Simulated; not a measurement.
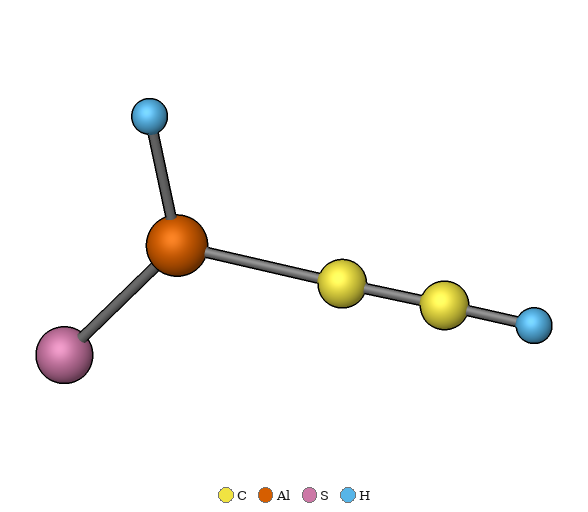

The species has charge −1 and is a spin singlet. Computed geometry: PBE0-D4/def2-TZVPD optimisation. No frequency run is at hand to confirm it as a minimum. Method: RHF-CCSD(T), frozen core/def2-TZVPPD.

> What is the T1 diagnostic?

0.015.

Time and hardware: the CCSD(T)/def2-TZVPPD run behind this (6 atoms in its input) took 13 s of wall time on 2 threads of Intel Xeon 6975P-C. The host was shared with other jobs. The program was a development build.
